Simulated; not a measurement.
# Simulated STM of Pb(531), part 3 of 3

Wanted: filled- and empty-state images of Pb(531).

Plane-wave DFT, PBE-D3(BJ), built-in PAW (the session's first sound run).

So far, work function, upper face (eV): step 2 (relaxation) 3.69; step 3 (images and spectra) 3.70.

### Step 4. Varying the input

Level of this step: plane-wave DFT, PBE-D3(BJ), built-in PAW; Tersoff-Hamann images.

A run with a changed input: it repeats the earlier run that gave the images with kpoints.mp_grid.grid from [10, 10, 1] to [3, 3, 1]; its output block differs too.

input.yaml

```yaml
crystal:
  lattice:
    - [6.06248711, 0.0, 0.0]
    - [-1.01041452, 5.97769291, 0.0]
    - [0.0, 0.0, 25.3670271218]
  atoms:
    - { symbol: Pb, position: [0.77142857, 0.62857143, 0.3350806525] }
    - { symbol: Pb, position: [0.02857143, 0.17142857, 0.368064522] }
    - { symbol: Pb, position: [0.28571429, 0.71428571, 0.4010483915] }
    - { symbol: Pb, position: [0.5526895281, 0.2649539126, 0.4284734727] }
    - { symbol: Pb, position: [0.8035267528, 0.8089191389, 0.4632938332] }
    - { symbol: Pb, position: [0.0676902468, 0.3396009708, 0.4974113251] }
    - { symbol: Pb, position: [0.3270380379, 0.8799054888, 0.529865023] }
    - { symbol: Pb, position: [0.5886998029, 0.4250678075, 0.5625709149] }
    - { symbol: Pb, position: [0.8371961383, 0.9684470124, 0.5971371367] }
    - { symbol: Pb, position: [0.1108403926, 0.5197664845, 0.6252395877] }
    - { symbol: Pb, position: [0.3499905647, 0.0733807655, 0.656469205] }
kpoints:
  mp_grid: { grid: [3, 3, 1] }
hamiltonian:
  xc: pbe
  dispersion: d3bj
scf:
  occupations: { method: fermi_dirac, width: 0.05 }
  convergence: { dr2_threshold: 1.0e-09 }
  n_extra_bands: 23
efield:
  axis: 3
  dipole_correction: true
  ramp_position: 0.97
  ramp_width: 0.06
output:
  band_densities: [{ e_range: [-1.0, 0] }, { e_range: [0, 1.0] }]
  write_potential: true
  write_density: true
  volumetric_format: npy
```

The run is started by

```console
dft run input.yaml --threads 4 --pin off --max-ram 6144MiB --backend cpu --events-out ev --progress --plain --runs-dir out
```

Numbers of over 12 decimals in the logs are rounded to 6 here.

What it wrote:

```text
[...]
Crystal: 11 atoms, lattice volume = 919.293 Å³
Basis set: ecut = 420 eV, 17915 PW (Γ)
Bands: 100, of which v1, the nominal top of the filled ones, is band 77 counted from 1 (76 counted from 0)
Symmetry: 1 space group operations
[...]
k-points: 5 of 9 (time reversal used)
[...]
SCF iter   1: F=—  HF=-130972.452070 eV  |F-HF|=—  |Δ(HF+E_count)|=         —  Δρ=1.02e-3  dr2=2.96e-2  ethr=1.77e-3  p=-0.004 e·Å  D=-8.53e-4 V/Å  ΔV_dip=0.02 eV  dr2_dipole=5.62e-4  V_vac-E_F(+/−)=3.66/3.64 eV  ⟨swp⟩=7.0  Hψ=2091  notcnv=0  defer=26
[...]
SCF iter   9: F=-130972.454806 eV  HF=-130972.454806 eV  |F-HF|=1.75e-10  |Δ(HF+E_count)|=  6.55e-10  Δρ=1.61e-7  dr2=3.96e-10  ethr=1.00e-12  p=-0.006 e·Å  D=-1.23e-3 V/Å  ΔV_dip=0.03 eV  dr2_dipole=1.71e-12  V_vac-E_F(+/−)=3.75/3.72 eV  ⟨swp⟩=11.8  Hψ=2862  notcnv=0
SCF 1 converged in 9 iterations: F = -130972.454806 eV  dr2 = 3.96e-10
[...]
SCF converged after 9 iterations
Free energy (F): -130972.454806 eV
[...]
Internal energy: -130972.415233 eV  (E = F + TS)
E sigma→0 (E₀):  -130972.435020 eV
Entropy (-TS):   -0.039573 eV (-3.598 meV/atom)
Fermi energy:    1.586568 eV
Dipole field:    D = -0.001227 V/Å  (p = -0.006232 e·Å, saw-weighted, corrected)
Work function:   Φ+ = 3.7494 eV   Φ− = 3.7183 eV
[...]
--- Band table (eV; the first three rows and the last of 5) ---
  k-point 0: bands = [... 73 lower, 0.2046, 0.4159, 0.4920, 1.4078, 1.6473, 1.8956, 2.0450, 2.1946, ... 19 higher]
  k-point 1: bands = [... 73 lower, 0.5064, 0.6295, 1.0668, 1.3290, 1.4267, 1.9853, 2.3530, 2.5887, ... 19 higher]
  k-point 2: bands = [... 73 lower, 0.4337, 0.6576, 1.0009, 1.2250, 1.6592, 1.9471, 2.0587, 2.6746, ... 19 higher]
  k-point 4: bands = [... 73 lower, 0.5374, 0.8081, 1.0549, 2.0750, 2.2205, 2.4459, 2.9282, 3.1093, ... 19 higher]
--- Band densities, each state counted as filled ---
  window                                       electrons  max residual (eV)  cut levels
  e_range: [-1, 0]                              6.000000             8.5e-7           0
  e_range: [0, 1]                               6.000000             4.1e-4           0
```

It took 17 s on 4 threads of Arm Neoverse V2, shared host; peak memory 2 GiB.

| quantity | this run | earlier run | difference |
| --- | --- | --- | --- |
| work function, upper face (eV) | 3.749 | 3.703 | 0.046 |
| dipole along the normal (e·Å) | -0.006232 | -0.003961 | -0.0023 |
| decay constant at -1 V (Å⁻¹) | 1.115 | 1.105 | 0.010 |
| corrugation at -1 V, setpoint from 3 Å (Å) | 1.370 | 1.354 | 0.017 |
| decay constant at +1 V (Å⁻¹) | 0.9556 | 0.9547 | 9.0e-4 |
| corrugation at +1 V, setpoint from 3 Å (Å) | 1.631 | 1.443 | 0.19 |

What moves beyond 0.01 in its unit (for the dipole 0.5 % and 5e-5 e·Å, for corrugations under 0.1 Å a tenth of their size): dipole along the normal (-0.00227 e·Å), corrugation at +1 V, setpoint from 3 Å (+0.188 Å), work function, upper face (+0.0464 eV), corrugation at -1 V, setpoint from 3 Å (+0.0168 Å) and decay constant at -1 V (+0.01 Å⁻¹).

The change shows in the results, which are not taken further.

### Step 5. A changed input: basis.ecutwfc = "40.4 Ry"

Another changed input: it repeats the earlier run that gave the images with basis.ecutwfc to 40.4 Ry; its output block differs too.

input.yaml: that of step 4 with these lines changed.

```diff
@@ -18,3 +18,3 @@
 kpoints:
-  mp_grid: { grid: [3, 3, 1] }
+  mp_grid: { grid: [10, 10, 1] }
 hamiltonian:
@@ -36 +36,3 @@
   volumetric_format: npy
+basis:
+  ecutwfc: "40.4 Ry"
```

What it wrote:

```text
[...]
Crystal: 11 atoms, lattice volume = 919.293 Å³
Basis set: ecut = 549.670002 eV, 26911 PW (Γ)
Bands: 100, of which v1, the nominal top of the filled ones, is band 77 counted from 1 (76 counted from 0)
Symmetry: 1 space group operations
[...]
k-points: 52 of 100 (time reversal used)
[...]
SCF iter   1: F=—  HF=-130972.204613 eV  |F-HF|=—  |Δ(HF+E_count)|=         —  Δρ=9.39e-4  dr2=2.74e-2  ethr=1.77e-3  p=-0.004 e·Å  D=-8.53e-4 V/Å  ΔV_dip=0.02 eV  dr2_dipole=4.79e-6  V_vac-E_F(+/−)=3.60/3.58 eV  ⟨swp⟩=6.9  Hψ=21599  notcnv=0  defer=346
[...]
SCF iter   9: F=-130972.208459 eV  HF=-130972.208459 eV  |F-HF|=2.47e-10  |Δ(HF+E_count)|=   1.03e-9  Δρ=1.27e-7  dr2=2.28e-10  ethr=1.00e-12  p=-0.004 e·Å  D=-7.76e-4 V/Å  ΔV_dip=0.02 eV  dr2_dipole=3.51e-13  V_vac-E_F(+/−)=3.70/3.68 eV  ⟨swp⟩=14.4  Hψ=25174  notcnv=0
SCF 1 converged in 9 iterations: F = -130972.208459 eV  dr2 = 2.28e-10
[...]
WARN: The input density's exchange-correlation potential varies sharply where the density is thin. Do not read a vacuum level from v_tot or v_xc, or from such a field of the output density. On a cell that repeats whose density bears no net charge and no dipole along the vacuum's axis use v_es (v_loc + v_h of the components); under efield.dipole_correction with no amplitude use v_es + v_field, which holds any external [...]
SCF converged after 9 iterations
the last check of whether an eigenvalue changes by more than its tolerance under the output density was not made (no_room)
Free energy (F): -130972.208459 eV
[...]
Internal energy: -130972.159804 eV  (E = F + TS)
E sigma→0 (E₀):  -130972.184131 eV
Entropy (-TS):   -0.048655 eV (-4.423 meV/atom)
Fermi energy:    1.636407 eV
Dipole field:    D = -0.000776 V/Å  (p = -0.003942 e·Å, saw-weighted, corrected)
Work function:   Φ+ = 3.7029 eV   Φ− = 3.6832 eV
[...]
--- Band table (eV; the first three rows and the last of 52) ---
  k-point 0: bands = [... 73 lower, 0.1843, 0.3998, 0.4806, 1.3960, 1.6429, 1.8895, 2.0317, 2.1839, ... 19 higher]
  k-point 1: bands = [... 73 lower, 0.1257, 0.4427, 0.7589, 1.2203, 1.6486, 1.8488, 2.0313, 2.2648, ... 19 higher]
  k-point 2: bands = [... 73 lower, 0.2354, 0.7230, 0.8911, 1.0607, 1.7281, 1.8198, 2.0731, 2.1661, ... 19 higher]
  k-point 51: bands = [... 73 lower, 1.0170, 1.4108, 1.5726, 1.6479, 1.9936, 2.3224, 2.5945, 2.9550, ... 19 higher]
--- Band densities, each state counted as filled ---
  window                                       electrons  max residual (eV)  cut levels
  e_range: [-1, 0]                              6.420000             5.2e-6           0
  e_range: [0, 1]                               6.860000             4.8e-4           0
```

Wall time 3.7 min (4 threads); peak memory 5.2 GiB; 15 min of CPU time.

Numbers from this step:

* energy at zero smearing: -130972.1841 eV
* dipole along the normal: -0.003942 e·Å

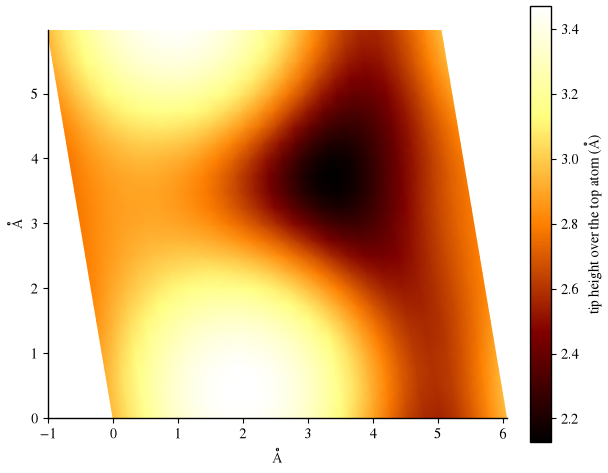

Tip height over the top atom over a1 and a2. Constant current at the density 2.087e-04 e/Å^3, sample bias -1 V. The cell is repeated, with its origin at the lower left corner.

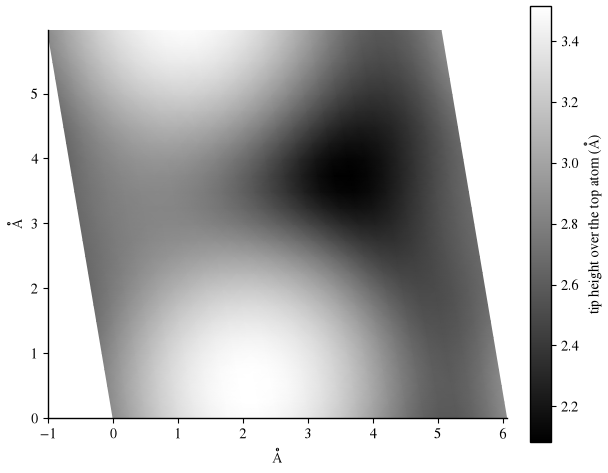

Tip height over the top atom over a1 and a2. Constant current at the density 3.934e-04 e/Å^3, sample bias +1 V. The cell is repeated, with its origin at the lower left corner.

| quantity | this run | earlier run | difference |
| --- | --- | --- | --- |
| work function, upper face (eV) | 3.703 | 3.703 | -8.7e-5 |
| dipole along the normal (e·Å) | -0.003942 | -0.003961 | 1.9e-5 |
| decay constant at -1 V (Å⁻¹) | 1.105 | 1.105 | -5.7e-6 |
| corrugation at -1 V, setpoint from 3 Å (Å) | 1.354 | 1.354 | 4.5e-5 |
| decay constant at +1 V (Å⁻¹) | 0.9547 | 0.9547 | 2.4e-5 |
| corrugation at +1 V, setpoint from 3 Å (Å) | 1.443 | 1.443 | 1.4e-4 |

Nothing in the table moves by 0.01 in its unit (for the dipole 0.5 % and 5e-5 e·Å).

### Step 6. What came out

| Quantity | Value |
| --- | --- |
| work function | 3.70 eV |
| filled states, sample bias -0.3 V, setpoint the mean density at 3 Å | corrugation 1.4 Å, highest over Pb |
| filled states, sample bias -0.3 V, setpoint the mean density at 5 Å | corrugation 0.67 Å, highest over Pb |
| filled states, sample bias -1 V, setpoint the mean density at 3 Å | corrugation 1.4 Å, highest over Pb |
| filled states, sample bias -1 V, setpoint the mean density at 5 Å | corrugation 0.72 Å, highest over Pb |
| filled states, sample bias -2 V, setpoint the mean density at 3 Å | corrugation 1.3 Å, highest over Pb |
| filled states, sample bias -2 V, setpoint the mean density at 5 Å | corrugation 0.71 Å, highest over Pb |
| empty states, sample bias +0.3 V, setpoint the mean density at 3 Å | corrugation 1.7 Å, highest over Pb |
| empty states, sample bias +0.3 V, setpoint the mean density at 5 Å | corrugation 0.78 Å, highest over Pb |
| empty states, sample bias +1 V, setpoint the mean density at 3 Å | corrugation 1.4 Å, highest over Pb |
| empty states, sample bias +1 V, setpoint the mean density at 5 Å | corrugation 0.68 Å, highest over Pb |
| empty states, sample bias +2 V, setpoint the mean density at 3 Å | corrugation 1.4 Å, highest over Pb |
| empty states, sample bias +2 V, setpoint the mean density at 5 Å | corrugation 0.68 Å, highest over Pb |

The bright spots lie over Pb in the filled states and over Pb in the empty states, with corrugations from 0.67 to 1.7 Å. Between 3 and 5 Å the density falls as exp(−2κz) with κ from 0.84 to 1.13 Å⁻¹, so the current drops by a factor of 5.4 to 9.6 per ångström. On this stepped face the corrugation is mostly the profile of the step. The Tersoff-Hamann model takes an s-wave tip and leaves out forces between tip and sample. The in-plane cell was held at the value typed in, not relaxed. Spin-orbit coupling is left out, which matters for the bands of elements this heavy.

[Logs are printed without paths, hosts, clocks, repeated set-up lines and the standing remarks that a program may print on its own settings, such as how far it seeks lower states.]

[Hosts, paths, dates, database ids (printed as entryN), source tags and the programs' standing remarks are cut or masked in the printed files.]
